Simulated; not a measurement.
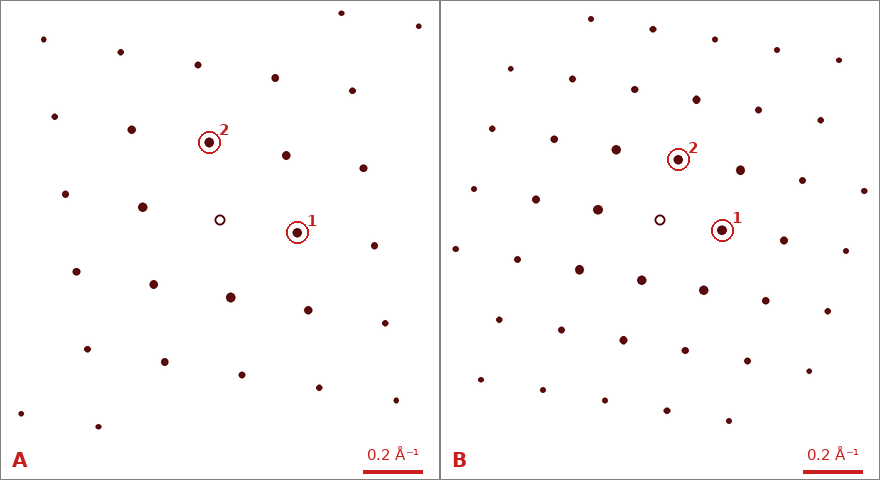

Kinematic electron diffraction patterns (120 kV, B = 0.5 Å², same scale) along [100] of the run's own cell, for the start and the end of one relaxation of CsH2 with the program, DFT PBE, scalar-relativistic, plane waves, PAW. k mesh 6×6×8. The start is a generated model structure, and the relaxation ends in the nearest stationary point of its symmetry, not necessarily the ground state. Spot 1 is 0 -1 1 and spot 2 is 0 -1 -1 in both.

Start structure:

```
CELL_PARAMETERS angstrom
6.34188 0.00000 0.00000
0.00000 6.34188 0.00000
0.00000 0.00000 4.65061
ATOMIC_POSITIONS crystal
Cs 0.00000 0.00000 0.00000
Cs 0.50000 0.50000 0.50000
H 0.31061 0.31061 0.00000
H 0.18939 0.81061 0.50000
H 0.68939 0.68939 0.00000
H 0.81061 0.18939 0.50000
```

**Which pattern belongs to the start structure, and which to the relaxed one?**

A is the start: its cell gives d(1) = 3.750 Å, d(2) = 3.750 Å and an angle of 107.5°. B is the relaxed structure, with d(1) = 4.667 Å (+24.5 %), d(2) = 4.667 Å (+24.5 %) and 82.5°.

**Name reflections whose intensity changes strongly on relaxation.**

0 0 4 goes from 12 to 30 % of the strongest spot; 0 2 -2 goes from 30 to 52 % of the strongest spot; 0 1 -3 goes from 19 to 33 % of the strongest spot.

**What did the relaxation do to the structure and the energy?**

The volume changed by +45.8 % to 45.47 Å³ an atom; with the mean shift removed, the atoms moved by up to 1.28 Å relative to the cell; the space group stayed P4_2/mnm (No. 136); the free energy fell by 660 meV an atom. Relaxed cell: a = 6.208 Å, b = 6.208 Å, c = 7.079 Å, α = 90.00°, β = 90.00°, γ = 90.00°.

Timing: the PBE cell relaxation behind this (6 atoms in its input) took 6.4 min on one thread of Arm Neoverse V1, with a peak memory of 0.56 GiB. The command was `dft run input.yaml --threads 1 --pin off --max-ram 2560MiB --backend cpu --events-out ev --progress --plain --runs-dir out`. The host was shared with other jobs. The program was a development build.
